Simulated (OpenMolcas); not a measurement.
## NBrO: single-point calculation (part 1 of 2)

System: NBrO (nitrosyl bromide).
Method: CASSCF/ANO-RCC-VDZ, DKH2 (OpenMolcas 26.06).

The geometry comes from this level: GFN2-xTB.

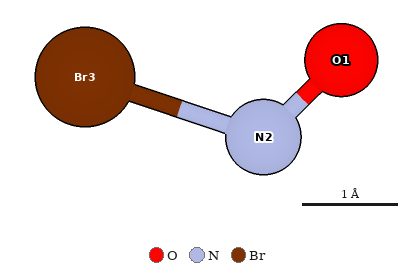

**Figure 1.** The structure (ball-and-stick view, seen on its broad side; atoms are numbered from 1 in the order of the input).

The input:
```
* BrNO CASSCF
&GATEWAY
Coord
3
angstrom
O        0.940720      -0.638530       0.448830
N       -0.074760      -0.582070      -0.103500
Br      -0.865960       1.220600      -0.345330
Basis = ANO-RCC-MB
Group = NoSym
&SEWARD
&RASSCF
FileOrb = $CurrDir/step1.ScfOrb
Spin = 1
Nactel = 18 0 0
Inactive = 16
Ras2 = 12
OrbListing = Nothing
>>> COPY $Project.RunFile RUNFIL1
>>> COPY $Project.RasOrb INPORB
&GATEWAY
Coord
3
angstrom
O        0.940720      -0.638530       0.448830
N       -0.074760      -0.582070      -0.103500
Br      -0.865960       1.220600      -0.345330
Basis = ANO-RCC-VDZ
Group = NoSym
RICD
&SEWARD
>>> COPY $Project.RunFile RUNFIL2
&EXPBAS
&RASSCF
FileOrb = $Project.ExpOrb
Spin = 1
Nactel = 18 0 0
Inactive = 16
Ras2 = 12
OrbListing = Nothing
```

Run on 1 thread of Arm Neoverse V1, 24 GiB of memory available, shared host.

Command:
```bash
export MOLCAS_MEM=1860
pymolcas step2.inp > step2.log
```

The program's output:
```
--- Start Module: gateway ---

                                              &GATEWAY

                       available to each process: 1.9 GB of memory, 1 thread

++    Symmetry information:
      ---------------------

                    Character Table for C1

                             E
                    a        1  x, y, xy, Rz, z, xz, Ry, yz, Rx, I
--

++    Basis set information:
      ----------------------

      Basis set label: O.ANO-RCC...2S1P.

      Electronic valence basis set:
      ------------------
      Associated Effective Charge   8.000000 au
      Associated Actual Charge      8.000000 au
      Nuclear Model: Point charge

      Shell  nPrim  nBasis  Cartesian Spherical Contaminant
         s      14       2        X
         p       9       1        X

      Basis set label: N.ANO-RCC...2S1P.

      Electronic valence basis set:
      ------------------
      Associated Effective Charge   7.000000 au
      Associated Actual Charge      7.000000 au
      Nuclear Model: Point charge

      Shell  nPrim  nBasis  Cartesian Spherical Contaminant
         s      14       2        X
         p       9       1        X

      Basis set label: BR.ANO-RCC...4S3P1D.

      Electronic valence basis set:
      ------------------
      Associated Effective Charge  35.000000 au
      Associated Actual Charge     35.000000 au
      Nuclear Model: Point charge

      Shell  nPrim  nBasis  Cartesian Spherical Contaminant
         s      20       4        X
         p      17       3        X
         d      11       1                 X
--

++    Molecular structure info:
      -------------------------

                    ************************************************
                    **** Cartesian Coordinates / bohr, angstrom ****
                    ************************************************

     Center  Label                x              y              z                     x              y              z
        1      O1               1.777703      -1.206647       0.848166              0.940720      -0.638530       0.448830
        2      N2              -0.141276      -1.099953      -0.195587             -0.074760      -0.582070      -0.103500
        3      BR3             -1.636427       2.306600      -0.652579             -0.865960       1.220600      -0.345330

                    ***************************************
                    *    InterNuclear Distances / bohr    *
                    ***************************************

               1 O1            2 N2            3 BR3
    1 O1       0.000000
    2 N2       2.187072        0.000000
    3 BR3      5.123614        3.748189        0.000000

                    *******************************************
                    *    InterNuclear Distances / angstrom    *
                    *******************************************

               1 O1            2 N2            3 BR3
    1 O1       0.000000
    2 N2       1.157349        0.000000
    3 BR3      2.711300        1.983456        0.000000
--

            Nuclear Potential Energy            145.61883580 au

--- Stop Module: gateway /rc=_RC_ALL_IS_WELL_ ---

--- Start Module: seward ---

                                              &SEWARD

                       available to each process: 1.9 GB of memory, 1 thread

               SEWARD will generate:
                  Multipole Moment integrals up to order  2
                  Kinetic Energy integrals
                  Nuclear Attraction integrals (point charge)
                  One-Electron Hamiltonian integrals
                  Velocity integrals
                  Relativistic Douglas-Kroll-Hess integrals:
                    - Parametrization         : EXP
                    - DKH order of Hamiltonian: 2
                    - DKH order of Properties : 0
                         - multipole moment operators
                         - electric potential operators
                         - contact operators
                  Orbital angular momentum around ( -0.9428   1.3527  -0.3734 )
                  Velocity quadrupole around ( -0.9428   1.3527  -0.3734 )
                  Atomic mean-field integrals
                  Two-Electron Repulsion integrals

                   Integrals are discarded if absolute value <: 1.00E-14
                   Integral cutoff threshold is set to       <: 1.00E-16

            Nuclear Potential Energy            145.61883580 au

      Basis set specifications :
      Symmetry species         a
      Basis functions           28

--- Stop Module: seward /rc=_RC_ALL_IS_WELL_ ---
--- Module seward spent 1 second ---

--- Start Module: rasscf ---

                                              &RASSCF

                       available to each process: 1.9 GB of memory, 1 thread

      Header of the ONEINT file:
      --------------------------

      OrdInt status: non-squared

      Cartesian coordinates in angstrom:
      -----------------------------------------------------
      No.  Label        X            Y            Z
      -----------------------------------------------------
       1   O1         0.94072000  -0.63853000   0.44883000
       2   N2        -0.07476000  -0.58207000  -0.10350000
       3   BR3       -0.86596000   1.22060000  -0.34533000
      -----------------------------------------------------
      Nuclear repulsion energy =  145.61883580

++    Wave function specifications:
      -----------------------------

      Number of closed shell electrons          32
      Number of electrons in active shells      18
      Max number of holes in RAS1 space          0
      Max nr of electrons in RAS3 space          0
      Number of inactive orbitals               16
      Number of active orbitals                 12
      Number of secondary orbitals               0
      Spin quantum number                      0.0
      State symmetry                             1
--

++    Orbital specifications:
      -----------------------

      Symmetry species                           1
                                                 a
      Frozen orbitals                            0
      Inactive orbitals                         16
      Active orbitals                           12
      RAS1 orbitals                              0
      RAS2 orbitals                             12
      RAS3 orbitals                              0
      Secondary orbitals                         0
      Deleted orbitals                           0
      Number of basis functions                 28
--

++    CI expansion specifications:
      ----------------------------

      Number of CSFs                         15730
      Number of spin combinations            24310
      Number of determinants                 48400
      Number of root(s) required                 1
      Root chosen for geometry opt.              1
      CI root used                               1

      highest root included in the CI            1
      max. size of the explicit Hamiltonian    200
--

++    Optimization specifications:
      ----------------------------

      RASSCF algorithm: Conventional
      Maximum number of macro iterations       200
      Maximum number of SX iterations          100
      Threshold for RASSCF energy            1.000E-08
      Threshold for max MO rotation          1.000E-01
      Threshold for max BLB element          1.000E-04
      Level shift parameter                  5.000E-01
      Make Quasi-Newton update
--

      The MO-coefficients are taken from the file:
      step1.ScfOrb
      Title: SCF orbitals

      Total molecular charge    0.00

      ************************************************************************************************************************
      *                                            Wave function control section                                             *
      ************************************************************************************************************************

                                         RASSCF iterations: Energy and convergence statistics
                                         ----------------------------------------------------

          iter iter root      energy       change     param      element    value   shift minimum  type update hh:mm:ss
 Nr of preliminary CI iterations:   6
      Total energies have been shifted. Add                -2000.00 au
        1   1   30    1  -733.59717449    0.00E+00  -5.55E-02    6  28 1 -3.36E-03*  0.00   0.00    SX    NO    0:00:01
        2   2   29    1  -733.59735520   -1.81E-04*  1.17E-02    7  28 1 -6.49E-04*  0.00   0.00    SX    NO    0:00:00
        3   1   21    1  -733.59735721   -2.00E-06*  2.48E-03    7  28 1 -7.29E-05   0.00   0.00    SX    NO    0:00:00
        4   8   17    1  -733.59737277   -1.56E-05*  6.80E-04    6  27 1  2.18E-04*  0.00   0.00    SX    NO    0:00:01
        5   1   16    1  -733.59737280   -2.93E-08*  1.23E-04    7  28 1 -1.08E-05   0.00   1.11    QN   YES    0:00:00
        6   3   14    1  -733.59737280   -1.93E-09  -1.68E-04    7  27 1  5.09E-06   0.00   1.04    QN   YES    0:00:00
      Convergence after  6 iterations
        7   1   14    1  -733.59737280    6.32E-11  -1.68E-04    7  27 1 -8.15E-06   0.00   1.04    QN   YES    0:00:00

      ************************************************************************************************************************
                                                      Wave function printout:
                       occupation of active orbitals, and spin coupling of open shells (u,d: Spin up or down)
      ************************************************************************************************************************

      Note: transformation to natural orbitals
      has been made, which may change the order of the CSFs.

      printout of CI-coefficients larger than  0.05 for root  1
      energy=   -2733.597373
      conf/sym  111111111111     Coeff  Weight
             1  222222222000  -0.92799 0.86116
            15  2222222udud0  -0.07429 0.00552
            20  2222222uudd0   0.10214 0.01043
            31  222222220020   0.20990 0.04406
            37  2222222u0d20   0.05567 0.00310
          1436  222220222200   0.15059 0.02268
          1556  2222ud222u0d  -0.06250 0.00391
          1647  222u2d222ud0   0.07518 0.00565
          3651  2222uu222d0d  -0.06964 0.00485
          3746  222u2u222dd0   0.06602 0.00436

      Natural orbitals and occupation numbers for root  1
      sym 1:   1.997804   1.999558   1.989694   1.971552   1.974299   1.920689   1.999359   1.975931   1.876347   0.115452
               0.150520   0.028793

      ************************************************************************************************************************
      *                                                    Final results                                                     *
      ************************************************************************************************************************

++    Final optimization conditions:
      ------------------------------

      Average CI energy                           -2733.59737280
      RASSCF energy for state  1                  -2733.59737280
      Super-CI energy                                -0.00000000
      RASSCF energy change                            0.00000000
      Max change in MO coefficients              -1.675E-04
      Max non-diagonal density matrix element    -1.676E-04
      Maximum BLB matrix element                 -8.151E-06
      (orbital pair   7,  27 in symmetry   1)
      Norm of electronic gradient            1.182E-05
--

      Final state energy(ies):
      ------------------------

::    RASSCF root number  1 Total energy:  -2733.59737280
      Von Neumann Entropy (Root   1) =  0.81474

      Mulliken population analysis for root number:  1
      -----------------------------------------------

++    Molecular charges:
      ------------------

      Mulliken charges per centre
      ---------------------------

                O1      N2      BR3
      Total    8.1248  6.8740 35.0012

      N-E     -0.1248  0.1260 -0.0012

      Total electronic charge=   50.000000

      Total            charge=   -0.000000
--

      Expectation values of various properties for root number:  1
      -----------------------------------------------------------

++    Molecular properties:
      ---------------------

      Charge (e):
                      =   -0.0000
      Dipole Moment (debye):
      Origin of the operator (angstrom)=   -0.4989    0.7158   -0.1976
                   X=  1.5016E-01               Y= -2.3795E-01               Z=  5.7063E-02           Total=  2.8709E-01
      Quadrupole Moment (debye*angstrom):
      Origin of the operator (angstrom)=   -0.4989    0.7158   -0.1976
                  XX= -3.1101E+01              XY=  5.0807E-03              XZ= -1.1626E+00              YY= -2.9811E+01
                  YZ= -8.5662E-02              ZZ= -2.9634E+01
      In traceless form (debye*angstrom)
                  XX= -1.3785E+00              XY=  7.6211E-03              XZ= -1.7439E+00              YY=  5.5668E-01
                  YZ= -1.2849E-01              ZZ=  8.2181E-01
--

      LoProp population analysis for root number:  1
      -----------------------------------------------

++    LoProp analysis:
      ----------------

++    Static properties:
      ------------------

      LoProp Charges per center

                   O1       N2       BR3
      Nuclear      8.0000   7.0000  35.0000
      Electronic  -8.0743  -6.9058 -35.0199

      Total       -0.0743   0.0942  -0.0199
--

      Natural Bond Order analysis for root number:  1
```

The OpenMolcas run behind this (3 atoms in its input) took 24 s of wall time on one thread of Arm Neoverse V1. The machine was shared with other jobs, which can slow a run.
